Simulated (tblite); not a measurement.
**C₆H₇F₃O: geometry relaxation (part 1 of 2)**

- system: C₆H₇F₃O, SMILES C=C(OC(F)(F)F)C1CC1
- method: GFN2-xTB geometry optimisation, gas phase (tblite 0.8.0)

It belongs to a series of runs on one base structure; here: H on C replaced by cPr.

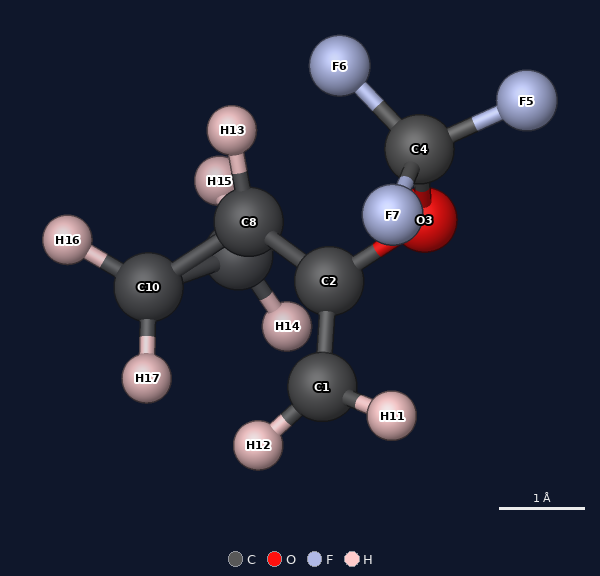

**Figure 1.** The structure as given in the input (ball-and-stick view, seen at a tilt; atoms are numbered from 1 in the order of the input).

### Results in brief

```csv
quantity,value
outcome,converged
total energy,−943.1269 eV
hardware,"1 CPU thread, shared host"
peak memory,0.18 GiB
```

### Input file
```
{"job": {"kind": "relax", "xc": "GFN2-xTB", "basis": "xTB"}, "charge": 0, "multiplicity": 1}
C     -0.133900    -1.619900    -0.615700
C     -0.275100    -0.507100     0.073400
O     -1.405700    -0.410100     0.897600
C     -2.583900     0.245400     0.423700
F     -3.520400     0.172200     1.464500
F     -2.384700     1.554900     0.081200
F     -3.045700    -0.406700    -0.709000
C      0.664300     0.630800     0.109000
C      2.021000     0.476000     0.757800
C      1.870600     0.519100    -0.747100
H     -0.945400    -2.355400    -0.499500
H      0.642600    -1.872400    -1.272500
H      0.180800     1.654300     0.138500
H      2.324900    -0.493800     1.148900
H      2.346100     1.421300     1.246300
H      2.173000     1.452100    -1.272200
H      2.064500    -0.448600    -1.234700
```

The first line tells a small driver script what to run in tblite; the rest is the geometry in Å.

Run as:
```bash
OMP_NUM_THREADS=1 python <driver script> task.json out
```

### Output
```
step      E/eV     max force
  0    -942.24144    3.471
  1    -942.72423    1.618
  2    -942.85400    1.848
  3    -942.89816    0.623
  4    -942.92720    0.348
  5    -942.94400    0.447
  6    -942.95762    0.413
  7    -942.96877    0.293
  8    -942.97529    0.204
  9    -942.97887    0.164
 10    -942.98190    0.154
 11    -942.98527    0.189
 12    -942.98894    0.182
 13    -942.99210    0.164
 14    -942.99437    0.099
 15    -942.99595    0.096
 16    -942.99722    0.085
 17    -942.99835    0.085
 18    -942.99933    0.073
 19    -943.00015    0.069
 20    -943.00089    0.068
 21    -943.00163    0.060
 22    -943.00232    0.058
 23    -943.00285    0.064
 24    -943.00323    0.050
 25    -943.00354    0.043
 26    -943.00382    0.038
 27    -943.00405    0.037
 28    -943.00419    0.037
 29    -943.00430    0.024
 30    -943.00440    0.026
 31    -943.00449    0.022
 32    -943.00458    0.022
 33    -943.00467    0.024
 34    -943.00477    0.030
 35    -943.00490    0.032
 36    -943.00505    0.034
 37    -943.00523    0.034
 38    -943.00548    0.044
 39    -943.00583    0.057
 40    -943.00629    0.056
 41    -943.00680    0.057
 42    -943.00734    0.056
 43    -943.00794    0.064
 44    -943.00869    0.074
 45    -943.00951    0.082
 46    -943.01029    0.083
 47    -943.01114    0.092
 48    -943.01217    0.106
 49    -943.01324    0.172
 50    -943.01352    0.134
 51    -943.01529    0.076
 52    -943.01601    0.063
 53    -943.01659    0.053
 54    -943.01713    0.057
 55    -943.01770    0.070
 56    -943.01839    0.063
 57    -943.01888    0.057
 58    -943.01981    0.077
 59    -943.02074    0.092
 60    -943.02226    0.159
 61    -943.02414    0.093
 62    -943.02555    0.204
 63    -943.02812    0.085
 64    -943.03030    0.102
 65    -943.03254    0.118
 66    -943.03435    0.156
 67    -943.03441    0.154
 68    -943.03642    0.088
 69    -943.03721    0.066
 70    -943.03850    0.095
 71    -943.03934    0.084
 72    -943.04042    0.077
 73    -943.04153    0.082
 74    -943.04239    0.074
 75    -943.04300    0.111
 76    -943.04374    0.080
 77    -943.04466    0.072
 78    -943.04548    0.070
 79    -943.04699    0.110
 80    -943.04843    0.127
 81    -943.04998    0.102
 82    -943.05136    0.127
 83    -943.05223    0.120
 84    -943.05347    0.122
 85    -943.05465    0.078
 86    -943.05588    0.061
 87    -943.05652    0.066
 88    -943.05771    0.074
 89    -943.05870    0.064
 90    -943.05972    0.077
 91    -943.06047    0.070
 92    -943.06115    0.065
 93    -943.06159    0.061
 94    -943.06184    0.052
 95    -943.06212    0.038
 96    -943.06245    0.042
 97    -943.06269    0.040
 98    -943.06288    0.049
 99    -943.06305    0.037
100    -943.06320    0.038
101    -943.06344    0.038
102    -943.06380    0.051
103    -943.06436    0.070
104    -943.06518    0.083
105    -943.06629    0.087
106    -943.06750    0.103
107    -943.06859    0.112
108    -943.06939    0.191
109    -943.07089    0.083
110    -943.07203    0.066
111    -943.07393    0.084
112    -943.07507    0.106
113    -943.07728    0.103
114    -943.07909    0.099
115    -943.07839    0.274
116    -943.08141    0.118
117    -943.08232    0.077
118    -943.08320    0.054
119    -943.08494    0.070
120    -943.08573    0.081
121    -943.08700    0.088
122    -943.08826    0.079
123    -943.08936    0.141
124    -943.09011    0.172
125    -943.09212    0.095
126    -943.09325    0.061
127    -943.09408    0.048
128    -943.09465    0.057
129    -943.09547    0.067
130    -943.09637    0.066
131    -943.09716    0.047
132    -943.09767    0.095
133    -943.09810    0.049
134    -943.09857    0.042
135    -943.09901    0.038
136    -943.09934    0.040
137    -943.09985    0.039
138    -943.10030    0.045
139    -943.10086    0.053
140    -943.10151    0.058
141    -943.10223    0.056
142    -943.10289    0.059
143    -943.10344    0.059
144    -943.10386    0.093
145    -943.10434    0.047
146    -943.10478    0.060
147    -943.10534    0.091
148    -943.10623    0.100
149    -943.10730    0.093
150    -943.10870    0.086
151    -943.11066    0.109
152    -943.11348    0.150
153    -943.11371    0.233
154    -943.11834    0.204
155    -943.12147    0.237
156    -943.12335    0.121
157    -943.12449    0.062
158    -943.12533    0.057
159    -943.12589    0.034
160    -943.12607    0.051
161    -943.12622    0.022
162    -943.12629    0.018
163    -943.12638    0.017
164    -943.12646    0.023
165    -943.12652    0.020
166    -943.12656    0.020
167    -943.12659    0.021
168    -943.12662    0.020
169    -943.12665    0.017
170    -943.12668    0.013
171    -943.12671    0.013
172    -943.12672    0.012
173    -943.12673    0.013
174    -943.12674    0.011
175    -943.12675    0.012
176    -943.12676    0.013
177    -943.12678    0.011
178    -943.12680    0.011
179    -943.12683    0.012
180    -943.12686    0.013
181    -943.12689    0.012
182    -943.12692    0.009
```

### Trajectory as extended XYZ (Å, eV, eV/Å), 13 of the 183 frames kept, from step=0 to step=182
```
17
Properties=species:S:1:pos:R:3:forces:R:3 step=0 energy=-942.24144
C    -0.1339   -1.6199   -0.6157   -1.6380  -0.9060   0.4660
C    -0.2751   -0.5071    0.0734    0.0330   0.5150  -0.1450
O    -1.4057   -0.4101    0.8976   -2.9710   1.7660  -0.3230
C    -2.5839    0.2454    0.4237    1.5640  -1.4150   0.9430
F    -3.5204    0.1722    1.4645    1.6640   0.2430  -2.3350
F    -2.3847    1.5549    0.0812   -0.4550  -1.6670   0.4940
F    -3.0457   -0.4067   -0.7090    0.2230   1.1220   1.6900
C     0.6643    0.6308    0.1090   -0.9370   0.6050  -0.1310
C     2.0210    0.4760    0.7578   -0.0100   1.0310  -0.3740
C     1.8706    0.5191   -0.7471    1.0140   0.5090  -0.2370
H    -0.9454   -2.3554   -0.4995    0.5990   0.2910  -0.2160
H     0.6426   -1.8724   -1.2725    0.6720  -0.1130  -0.3950
H     0.1808    1.6543    0.1385    0.5230  -1.3010   0.2370
H     2.3249   -0.4938    1.1489   -0.2360   0.6060   0.2370
H     2.3461    1.4213    1.2463    0.0910  -1.2070  -0.1850
H     2.1730    1.4521   -1.2722   -0.0820  -1.0860   0.2670
H     2.0645   -0.4486   -1.2347   -0.0550   1.0070   0.0080
17
Properties=species:S:1:pos:R:3:forces:R:3 step=15 energy=-942.99595
C    -0.2227   -1.6578   -0.5900   -0.0110  -0.0280  -0.0300
C    -0.3068   -0.5171    0.0701   -0.0130  -0.0010   0.0150
O    -1.4128   -0.3173    0.9572    0.0320   0.0440  -0.0460
C    -2.5001    0.2147    0.4554   -0.0480   0.0380  -0.0380
F    -3.4707    0.1932    1.3638    0.0010  -0.0500  -0.0010
F    -2.3719    1.5084    0.0826    0.0920  -0.0240  -0.0120
F    -2.9731   -0.4068   -0.6423    0.0220  -0.0240   0.0480
C     0.6433    0.6120    0.0549   -0.0240   0.0100  -0.0270
C     1.9902    0.4934    0.7274   -0.0120  -0.0080   0.0100
C     1.9050    0.5606   -0.7596    0.0050   0.0030  -0.0020
H    -0.9779   -2.4178   -0.5232   -0.0500  -0.0130   0.0780
H     0.6110   -1.8626   -1.2322    0.0180  -0.0070  -0.0350
H     0.1497    1.5691    0.1606    0.0050   0.0650  -0.0330
H     2.2322   -0.4499    1.1906    0.0340  -0.0040  -0.0180
H     2.3547    1.3597    1.2571    0.0050  -0.0360   0.0530
H     2.2247    1.4625   -1.2582   -0.0410   0.0340   0.0320
H     2.1180   -0.3323   -1.3242   -0.0130   0.0000   0.0060
17
Properties=species:S:1:pos:R:3:forces:R:3 step=30 energy=-943.00440
C    -0.2360   -1.6658   -0.5819   -0.0040   0.0070   0.0010
C    -0.3031   -0.5156    0.0647   -0.0030   0.0110  -0.0020
O    -1.3969   -0.3094    0.9655    0.0050   0.0070  -0.0160
C    -2.4838    0.2116    0.4505   -0.0090   0.0000  -0.0060
F    -3.4596    0.2019    1.3528    0.0040   0.0110   0.0000
F    -2.3436    1.4963    0.0539   -0.0020  -0.0150  -0.0080
F    -2.9503   -0.4328   -0.6357   -0.0020  -0.0030   0.0110
C     0.6400    0.6182    0.0425    0.0000   0.0000  -0.0100
C     1.9810    0.4866    0.7265   -0.0070  -0.0090   0.0100
C     1.9085    0.5828   -0.7595   -0.0080   0.0020  -0.0110
H    -0.9950   -2.4178   -0.4617    0.0100  -0.0030  -0.0010
H     0.5734   -1.8852   -1.2516    0.0000   0.0010   0.0130
H     0.1503    1.5792    0.1442   -0.0030  -0.0050   0.0160
H     2.2192   -0.4707    1.1616    0.0140  -0.0210   0.0050
H     2.3415    1.3302    1.2934    0.0090   0.0090  -0.0040
H     2.2171    1.5001   -1.2358    0.0030   0.0190   0.0070
H     2.1302   -0.2976   -1.3393   -0.0050  -0.0110  -0.0040
17
Properties=species:S:1:pos:R:3:forces:R:3 step=46 energy=-943.01029
C    -0.2161   -1.6632   -0.5457   -0.0400   0.0300  -0.0520
C    -0.3036   -0.4979    0.0721    0.0070  -0.0100  -0.0040
O    -1.4119   -0.2677    0.9464   -0.0190  -0.0210   0.0260
C    -2.5104    0.2101    0.4137    0.0270  -0.0100   0.0270
F    -3.4458    0.3207    1.3522   -0.0150  -0.0010  -0.0150
F    -2.3693    1.4371   -0.1318    0.0120  -0.0010  -0.0290
F    -3.0325   -0.5468   -0.5696    0.0260  -0.0070   0.0020
C     0.6509    0.6262    0.0753   -0.0040  -0.0020   0.0460
C     2.0096    0.4367    0.7129    0.0060  -0.0020  -0.0290
C     1.8970    0.6245   -0.7628   -0.0510   0.0270  -0.0040
H    -0.9755   -2.4165   -0.4365   -0.0120   0.0180   0.0100
H     0.6053   -1.8922   -1.1976    0.0250   0.0110   0.0410
H     0.1723    1.5818    0.2530    0.0110  -0.0060  -0.0030
H     2.2512   -0.5447    1.0906   -0.0190   0.0020  -0.0240
H     2.3932    1.2467    1.3155    0.0140  -0.0350  -0.0380
H     2.2068    1.5710   -1.1786   -0.0070  -0.0080  -0.0240
H     2.0718   -0.2138   -1.4189    0.0400   0.0150   0.0710
17
Properties=species:S:1:pos:R:3:forces:R:3 step=61 energy=-943.02414
C    -0.2114   -1.6273   -0.4699    0.0110   0.0070  -0.0510
C    -0.3056   -0.4592    0.1409   -0.0580   0.0200  -0.0060
O    -1.4458   -0.1741    0.9519   -0.0340  -0.0580   0.0530
C    -2.5450    0.1861    0.3357    0.0090   0.0260  -0.0020
F    -3.4481    0.5739    1.2330    0.0010  -0.0140  -0.0630
F    -2.3731    1.2146   -0.5194   -0.0360   0.0180  -0.0090
F    -3.1257   -0.7813   -0.4016    0.0540   0.0010   0.0330
C     0.6777    0.6376    0.1884   -0.0200   0.0130  -0.0260
C     2.0819    0.3457    0.6581   -0.0280  -0.0190   0.0310
C     1.8393    0.7236   -0.7617    0.0320  -0.0330   0.0300
H    -0.9828   -2.3744   -0.4162   -0.0170   0.0560   0.0280
H     0.6539   -1.8633   -1.0589    0.0280  -0.0280  -0.0070
H     0.2428    1.5746    0.5090   -0.0230   0.0130   0.0500
H     2.3133   -0.6836    0.8739    0.0400  -0.0580   0.0310
H     2.5404    1.0531    1.3276    0.0770   0.0520   0.0060
H     2.1444    1.7061   -1.0863   -0.0480  -0.0020  -0.0390
H     1.9368   -0.0401   -1.5144    0.0120   0.0050  -0.0590
17
Properties=species:S:1:pos:R:3:forces:R:3 step=76 energy=-943.04374
C    -0.2303   -1.5613   -0.3982    0.0030  -0.0010   0.0100
C    -0.3023   -0.4098    0.2471   -0.0140   0.0230  -0.0060
O    -1.4832   -0.0509    0.9626   -0.0170   0.0170  -0.0580
C    -2.5612    0.1464    0.2398   -0.0420   0.0050  -0.0250
F    -3.4886    0.7488    0.9793   -0.0020  -0.0010  -0.0210
F    -2.3573    0.9210   -0.8455   -0.0100  -0.0230   0.0760
F    -3.1349   -0.9750   -0.2423    0.0390   0.0140   0.0330
C     0.7308    0.6350    0.3503    0.0100   0.0040   0.0170
C     2.1736    0.2677    0.5941   -0.0180   0.0110  -0.0120
C     1.7617    0.7961   -0.7368   -0.0290   0.0140   0.0100
H    -1.0447   -2.2608   -0.4146   -0.0150  -0.0260  -0.0120
H     0.6590   -1.8295   -0.9357    0.0160  -0.0360   0.0210
H     0.3664    1.5329    0.8332    0.0010  -0.0120  -0.0240
H     2.4064   -0.7811    0.6928    0.0150   0.0130  -0.0520
H     2.7460    0.9085    1.2462    0.0040  -0.0110   0.0200
H     2.0327    1.8047   -1.0064    0.0610  -0.0030   0.0080
H     1.7189    0.1193   -1.5756   -0.0020   0.0120   0.0150
```
